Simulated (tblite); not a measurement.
**Geometry relaxation, with input and output: CH$_{9}$Cl$_{2}$NSi$_{3}$**

System: CH$_{9}$Cl$_{2}$NSi$_{3}$.
Method: GFN2-xTB geometry optimisation, gas phase (tblite 0.8.0).

It belongs to a series of runs on one base structure; here: H on Si replaced by CHCl2.

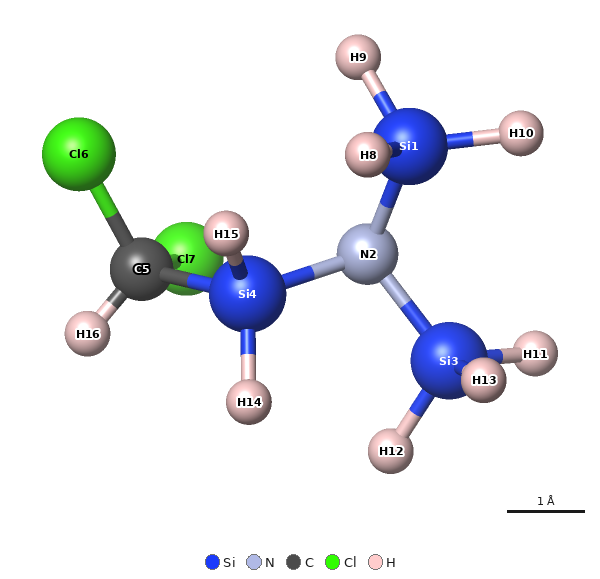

Fig. 1: The starting structure (ball-and-stick view, seen at a tilt; atoms are numbered from 1 in the order of the input). Bond lengths as drawn: C–Cl 1.76 to 1.79 Å, C–H 1.11 Å, C–Si 1.87 Å, H–Si 1.47 to 1.48 Å and N–Si 1.76 to 1.80 Å.

### Input
```
{"job": {"kind": "relax", "xc": "GFN2-xTB", "basis": "xTB"}, "charge": 0, "multiplicity": 1}
Si    -1.227700     1.473900     0.695300
N     -0.429500    -0.096200     0.588900
Si    -1.524800    -1.463500     0.341900
Si     0.667400    -0.069600    -0.837200
C      2.455000    -0.079700    -0.298500
Cl     3.074700     1.596600    -0.384400
Cl     2.634500    -0.719800     1.333700
H     -1.318500     2.010600    -0.668300
H     -0.294900     2.371100     1.412100
H     -2.530600     1.419600     1.384100
H     -2.133400    -1.923100     1.605900
H     -0.723900    -2.598700    -0.151200
H     -2.532100    -1.189700    -0.689900
H      0.412700    -1.197000    -1.738000
H      0.452800     1.185200    -1.584800
H      3.010800    -0.710600    -1.020900
```

The first line tells a small driver script what to run in tblite; the rest is the geometry in Å.

Run on 1 CPU thread, shared host.

Command:
```bash
OMP_NUM_THREADS=1 python <driver script> task.json out
```

### What the program printed
```
step      E/eV     max force
  0    -652.50058    1.842
  1    -652.60816    1.310
  2    -652.69199    1.018
  3    -652.74362    0.914
  4    -652.83933    0.519
  5    -652.87187    0.448
  6    -652.91543    0.533
  7    -652.95242    0.502
  8    -652.99036    0.496
  9    -653.02469    0.497
 10    -653.06384    0.437
 11    -653.10621    0.533
 12    -653.14806    0.490
 13    -653.18079    0.352
 14    -653.19461    0.226
 15    -653.19918    0.214
 16    -653.20423    0.210
 17    -653.21036    0.210
 18    -653.21764    0.261
 19    -653.22422    0.249
 20    -653.22867    0.175
 21    -653.23181    0.157
 22    -653.23503    0.164
 23    -653.23892    0.183
 24    -653.24342    0.196
 25    -653.24783    0.193
 26    -653.25171    0.181
 27    -653.25544    0.194
 28    -653.25987    0.164
 29    -653.26573    0.231
 30    -653.27267    0.226
 31    -653.27869    0.211
 32    -653.28277    0.186
 33    -653.28575    0.134
 34    -653.28840    0.129
 35    -653.29121    0.144
 36    -653.29427    0.201
 37    -653.29682    0.169
 38    -653.29834    0.102
 39    -653.29919    0.065
 40    -653.29987    0.093
 41    -653.30074    0.099
 42    -653.30181    0.066
 43    -653.30263    0.060
 44    -653.30321    0.050
 45    -653.30362    0.057
 46    -653.30403    0.053
 47    -653.30448    0.063
 48    -653.30497    0.055
 49    -653.30542    0.057
 50    -653.30574    0.052
 51    -653.30595    0.046
 52    -653.30613    0.037
 53    -653.30634    0.036
 54    -653.30660    0.053
 55    -653.30691    0.052
 56    -653.30717    0.036
 57    -653.30740    0.038
 58    -653.30764    0.044
 59    -653.30797    0.048
 60    -653.30838    0.052
 61    -653.30880    0.052
 62    -653.30916    0.043
 63    -653.30950    0.045
 64    -653.30995    0.054
 65    -653.31066    0.090
 66    -653.31183    0.119
 67    -653.31349    0.116
 68    -653.31541    0.099
 69    -653.31715    0.083
 70    -653.31846    0.068
 71    -653.31928    0.115
 72    -653.32039    0.117
 73    -653.32140    0.089
 74    -653.32226    0.045
 75    -653.32265    0.042
 76    -653.32312    0.045
 77    -653.32357    0.066
 78    -653.32421    0.075
 79    -653.32486    0.060
 80    -653.32543    0.052
 81    -653.32587    0.058
 82    -653.32627    0.071
 83    -653.32681    0.070
 84    -653.32753    0.055
 85    -653.32821    0.061
 86    -653.32876    0.057
 87    -653.32918    0.051
 88    -653.32956    0.063
 89    -653.32992    0.068
 90    -653.33066    0.059
 91    -653.33221    0.069
 92    -653.33453    0.134
 93    -653.33586    0.122
 94    -653.33735    0.128
 95    -653.33884    0.101
 96    -653.34025    0.119
 97    -653.34203    0.131
 98    -653.34365    0.209
 99    -653.34713    0.190
100    -653.35035    0.100
101    -653.35186    0.092
102    -653.35274    0.070
103    -653.35340    0.067
104    -653.35446    0.083
105    -653.35542    0.096
106    -653.35688    0.092
107    -653.35839    0.093
108    -653.35891    0.082
109    -653.35943    0.041
110    -653.35971    0.033
111    -653.35988    0.033
112    -653.36003    0.034
113    -653.36028    0.033
114    -653.36059    0.033
115    -653.36082    0.025
116    -653.36091    0.019
117    -653.36095    0.016
118    -653.36098    0.014
119    -653.36104    0.016
120    -653.36110    0.017
121    -653.36114    0.019
122    -653.36117    0.016
123    -653.36119    0.010
124    -653.36121    0.010
125    -653.36123    0.017
126    -653.36127    0.023
127    -653.36135    0.033
128    -653.36149    0.045
129    -653.36173    0.054
130    -653.36212    0.056
131    -653.36259    0.044
132    -653.36304    0.049
133    -653.36340    0.044
134    -653.36371    0.042
135    -653.36405    0.049
136    -653.36441    0.047
137    -653.36484    0.068
138    -653.36543    0.086
139    -653.36654    0.091
140    -653.36910    0.090
141    -653.37042    0.079
142    -653.36933    0.209
143    -653.37112    0.077
144    -653.37175    0.034
145    -653.37194    0.043
146    -653.37224    0.054
147    -653.37257    0.050
148    -653.37306    0.036
149    -653.37340    0.039
150    -653.37379    0.038
151    -653.37414    0.039
152    -653.37446    0.040
153    -653.37472    0.032
154    -653.37491    0.050
155    -653.37508    0.034
156    -653.37524    0.029
157    -653.37545    0.019
158    -653.37556    0.021
159    -653.37570    0.018
160    -653.37577    0.012
161    -653.37580    0.013
162    -653.37583    0.013
163    -653.37585    0.011
164    -653.37586    0.011
165    -653.37588    0.008
```

### Trajectory as extended XYZ (Å, eV, eV/Å), 7 of the 166 frames kept, from step=0 to step=165
```
16
Properties=species:S:1:pos:R:3:forces:R:3 step=0 energy=-652.50058
Si   -1.2277    1.4739    0.6953    0.2100   0.5370   0.6510
N    -0.4295   -0.0962    0.5889   -0.1090  -0.1780  -1.8300
Si   -1.5248   -1.4635    0.3419   -0.0150  -0.5870   0.4970
Si    0.6674   -0.0696   -0.8372   -1.5100   0.3660   0.4540
C     2.4550   -0.0797   -0.2985    0.7380  -0.1330  -0.2510
Cl    3.0747    1.5966   -0.3844    0.1210  -0.3990   0.0530
Cl    2.6345   -0.7198    1.3337    0.1830  -0.0420  -0.1070
H    -1.3185    2.0106   -0.6683   -0.4460   0.0820   0.1360
H    -0.2949    2.3711    1.4121   -0.1650  -0.2680  -0.0390
H    -2.5306    1.4196    1.3841    0.3100  -0.1530  -0.1870
H    -2.1334   -1.9231    1.6059    0.1220   0.3990  -0.1790
H    -0.7239   -2.5987   -0.1512   -0.0700   0.1100   0.1300
H    -2.5321   -1.1897   -0.6899    0.0050   0.0690   0.0990
H     0.4127   -1.1970   -1.7380    0.2000   0.0350  -0.0010
H     0.4528    1.1852   -1.5848    0.2420  -0.3180  -0.0880
H     3.0108   -0.7106   -1.0209    0.1840   0.4800   0.6630
16
Properties=species:S:1:pos:R:3:forces:R:3 step=28 energy=-653.25987
Si   -1.2013    1.4822    0.6977    0.0250  -0.0520  -0.1190
N    -0.6445   -0.0356    0.0091   -0.0460  -0.0410  -0.1020
Si   -1.5782   -1.4924    0.3266   -0.0160   0.0250  -0.0480
Si    0.6609   -0.0307   -1.1204    0.0920  -0.0410   0.0590
C     2.4068   -0.0378   -0.2657   -0.0040   0.0740  -0.0910
Cl    3.0893    1.6034   -0.1498   -0.0900  -0.0400   0.0350
Cl    2.3587   -0.7719    1.3375   -0.0720  -0.0340   0.1180
H    -1.6219    2.3441   -0.4040   -0.0060   0.0690  -0.0680
H    -0.1133    2.0825    1.4490    0.1140   0.0610   0.1010
H    -2.3499    1.1422    1.5244   -0.0460   0.0480   0.1030
H    -1.9724   -1.4101    1.7319    0.0100  -0.1090  -0.0310
H    -0.7237   -2.6377    0.0268   -0.0130  -0.0080   0.0550
H    -2.7602   -1.4999   -0.5541    0.0980   0.0150   0.0760
H     0.6445   -1.3005   -1.8542   -0.0290   0.1230  -0.0260
H     0.6631    1.1863   -1.9318   -0.0450  -0.0970  -0.0260
H     3.1344   -0.6151   -0.8342    0.0270   0.0080  -0.0380
16
Properties=species:S:1:pos:R:3:forces:R:3 step=55 energy=-653.30691
Si   -1.1110    1.5074    0.6692   -0.0050  -0.0270  -0.0170
N    -0.6866   -0.0273   -0.0795    0.0000  -0.0020  -0.0190
Si   -1.5369   -1.5091    0.3339    0.0100   0.0170   0.0150
Si    0.6269   -0.0538   -1.1976    0.0230  -0.0040   0.0310
C     2.3056   -0.0268   -0.2294   -0.0030   0.0290  -0.0430
Cl    2.8356    1.6482    0.0315   -0.0030  -0.0040   0.0210
Cl    2.1495   -0.8457    1.3340    0.0110  -0.0150  -0.0180
H    -1.4992    2.4255   -0.4049    0.0180  -0.0120   0.0070
H     0.0352    2.0206    1.4148    0.0000   0.0110   0.0110
H    -2.2338    1.2344    1.5603   -0.0220   0.0050   0.0020
H    -1.8815   -1.4555    1.7508   -0.0040   0.0070   0.0270
H    -0.6499   -2.6358    0.0575    0.0020  -0.0110  -0.0030
H    -2.7401   -1.5805   -0.4991   -0.0130   0.0100  -0.0140
H     0.6202   -1.3063   -1.9485   -0.0040  -0.0090  -0.0010
H     0.6369    1.1328   -2.0468   -0.0080   0.0040  -0.0150
H     3.1214   -0.5191   -0.7575   -0.0020   0.0010   0.0180
16
Properties=species:S:1:pos:R:3:forces:R:3 step=82 energy=-653.32627
Si   -1.1127    1.5129    0.6314   -0.0140   0.0100   0.0140
N    -0.6652   -0.0423   -0.0595   -0.0140   0.0210   0.0000
Si   -1.5577   -1.4839    0.4052    0.0250   0.0080   0.0140
Si    0.6372   -0.1064   -1.1869    0.0150   0.0070   0.0130
C     2.3382    0.0221   -0.2828    0.0380   0.0270   0.0150
Cl    2.6281    1.6604    0.3400   -0.0170  -0.0570  -0.0380
Cl    2.3868   -1.1398    1.0560   -0.0040   0.0160  -0.0210
H    -1.2429    2.4571   -0.4796    0.0210  -0.0050   0.0120
H    -0.1065    1.9505    1.5957   -0.0020  -0.0110   0.0060
H    -2.3950    1.3122    1.3012   -0.0250   0.0030  -0.0140
H    -1.8352   -1.4049    1.8383    0.0050  -0.0030  -0.0120
H    -0.7363   -2.6503    0.0941   -0.0060   0.0040  -0.0060
H    -2.7984   -1.4883   -0.3768    0.0020  -0.0170   0.0150
H     0.6692   -1.4050   -1.8507   -0.0190  -0.0230  -0.0160
H     0.5968    1.0246   -2.1098    0.0020   0.0180  -0.0200
H     3.1860   -0.2101   -0.9272   -0.0050   0.0020   0.0390
16
Properties=species:S:1:pos:R:3:forces:R:3 step=110 energy=-653.35971
Si   -1.1250    1.5222    0.5915   -0.0030  -0.0120  -0.0080
N    -0.6800   -0.0222   -0.1222    0.0000  -0.0070   0.0030
Si   -1.4692   -1.4560    0.5154    0.0170  -0.0090   0.0180
Si    0.6051   -0.1264   -1.2642    0.0150  -0.0010  -0.0040
C     2.2880    0.0269   -0.3291    0.0070  -0.0020  -0.0160
Cl    2.3859    1.5913    0.4966    0.0000   0.0230  -0.0040
Cl    2.4294   -1.2770    0.8627   -0.0180  -0.0200   0.0080
H    -0.6455    2.5628   -0.3119   -0.0070   0.0100   0.0040
H    -0.5365    1.6296    1.9251    0.0100   0.0100   0.0130
H    -2.5852    1.5264    0.6869   -0.0080   0.0030  -0.0100
H    -1.5397   -1.3323    1.9711   -0.0170   0.0010  -0.0120
H    -0.6853   -2.6264    0.1326   -0.0020   0.0060  -0.0150
H    -2.8047   -1.5079   -0.0849   -0.0120   0.0090   0.0220
H     0.6117   -1.4404   -1.8950    0.0120  -0.0200  -0.0230
H     0.5770    0.9813   -2.2179   -0.0100  -0.0010   0.0230
H     3.1663   -0.0429   -0.9682    0.0160   0.0080   0.0010
16
Properties=species:S:1:pos:R:3:forces:R:3 step=138 energy=-653.36543
Si   -1.1418    1.5063    0.5476   -0.0020   0.0750  -0.0360
N    -0.6834   -0.0380   -0.1540    0.0070   0.0180  -0.0020
Si   -1.4452   -1.4651    0.5280   -0.0680  -0.0500   0.0150
Si    0.6232   -0.1178   -1.2747    0.0380  -0.0320   0.0130
C     2.2844    0.0208   -0.2922   -0.0210  -0.0200  -0.0280
Cl    2.3880    1.6178    0.4715    0.0020   0.0040  -0.0060
Cl    2.3522   -1.2332    0.9579   -0.0160  -0.0240  -0.0020
H    -0.6599    2.5481   -0.3565   -0.0060  -0.0160   0.0250
H    -0.5751    1.6422    1.8882    0.0060  -0.0140   0.0070
H    -2.6015    1.5062    0.6053   -0.0480  -0.0040   0.0220
H    -1.2871   -1.4599    1.9848    0.0180   0.0160  -0.0460
H    -0.8196   -2.6458   -0.0641   -0.0020   0.0510  -0.0070
H    -2.8686   -1.3919    0.1727    0.0680   0.0020   0.0190
H     0.6196   -1.4136   -1.9474    0.0400   0.0230   0.0160
H     0.6236    1.0276   -2.1838   -0.0190  -0.0360   0.0080
H     3.1836   -0.0946   -0.8949    0.0030   0.0090   0.0010
16
Properties=species:S:1:pos:R:3:forces:R:3 step=165 energy=-653.37588
Si   -1.1917    1.5246    0.4834   -0.0040  -0.0020  -0.0020
N    -0.7073   -0.0236   -0.1963   -0.0030  -0.0030   0.0030
Si   -1.4112   -1.4578    0.5337    0.0030  -0.0010   0.0010
Si    0.6432   -0.1291   -1.2630   -0.0030  -0.0020   0.0000
C     2.2770    0.0146   -0.2426    0.0000  -0.0040  -0.0050
Cl    2.3485    1.5983    0.5506    0.0050  -0.0020   0.0060
Cl    2.3193   -1.2672    0.9824    0.0020   0.0050  -0.0040
H    -0.7011    2.5609   -0.4192    0.0040   0.0010  -0.0010
H    -0.6475    1.6690    1.8336   -0.0030   0.0050  -0.0020
H    -2.6543    1.5097    0.5262    0.0060  -0.0010   0.0010
H    -0.9116   -1.6282    1.8986   -0.0010   0.0010   0.0000
H    -1.0448   -2.5877   -0.3155   -0.0020   0.0010   0.0010
H    -2.8587   -1.2479    0.5430    0.0000  -0.0030   0.0010
H     0.6862   -1.4382   -1.9057    0.0020   0.0010  -0.0040
H     0.6541    0.9938   -2.1964   -0.0020   0.0030  -0.0010
H     3.1923   -0.0821   -0.8242   -0.0030   0.0010   0.0070
```

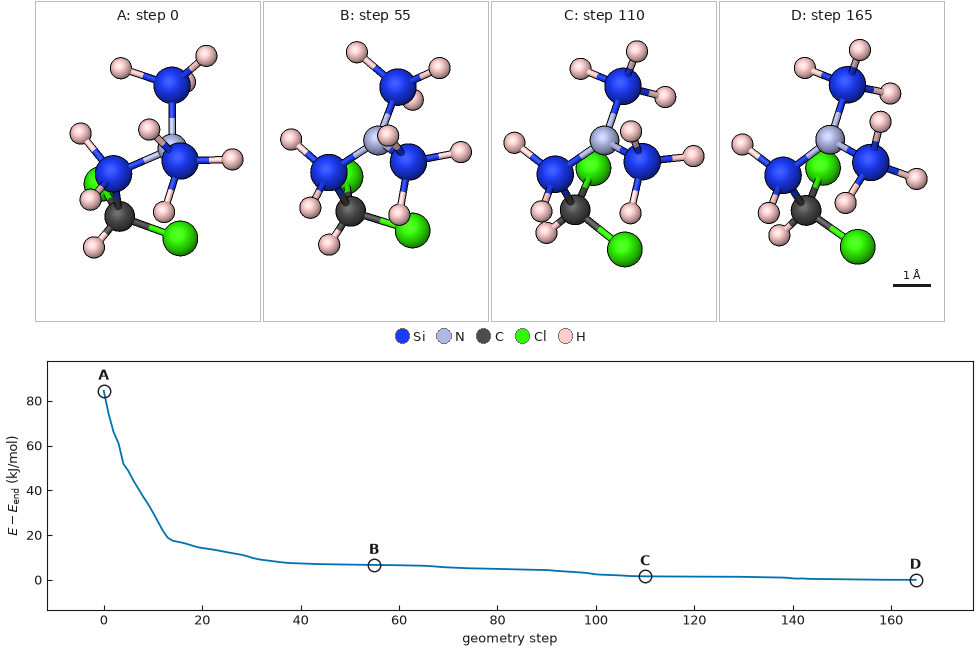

Fig. 2: Frames of the relaxation (ball-and-stick view, seen at an oblique angle) above the curves, on which the letters mark them (steps are counted from 0).

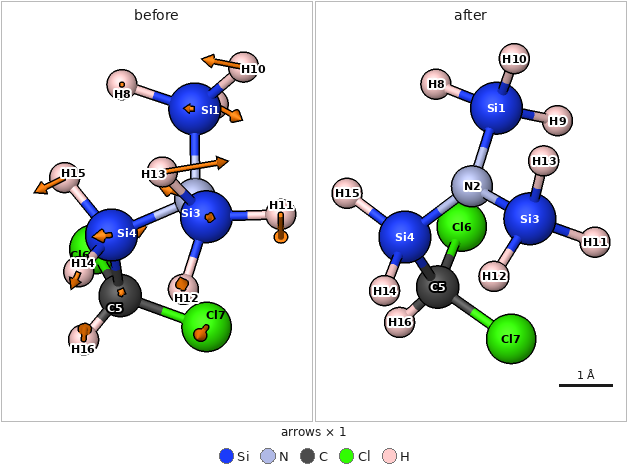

Fig. 3: Before (left) and after (right) the relaxation, at one scale (ball-and-stick view, seen at an oblique angle). The orange arrows give the displacements, at true length. After 165 geometry steps the energy has fallen by 84.5 kJ/mol. Largest force component: 1.8 eV/Å at the start, 0.007 eV/Å at the end. The atom that moves furthest after the best rigid fit is H13 (1.31 Å). By element the largest moves are H 1.31 Å, Cl 1.15 Å, N 0.83 Å, Si 0.44 Å, C 0.19 Å. Distances before and after: N2–Si4 1.799 → 1.724 Å, Si4–C5 1.867 → 1.932 Å, C5–H16 1.109 → 1.089 Å, Si1–H9 1.479 → 1.463 Å. Among the angles that change: Si3–N2–Si4 106.2° → 121.4°, Si1–N2–Si4 108.1° → 120.6°, Si4–C5–H16 107.2° → 115.0°. (Atoms are counted from 1 in the order of the input.)

### Summary

| quantity | value |
| --- | --- |
| outcome | converged |
| total energy | −653.3759 eV |
| wall time | 3.2 s |
| peak memory | 0.18 GiB |

Hardware used: one thread of Arm Neoverse N1. The machine was shared with other jobs.
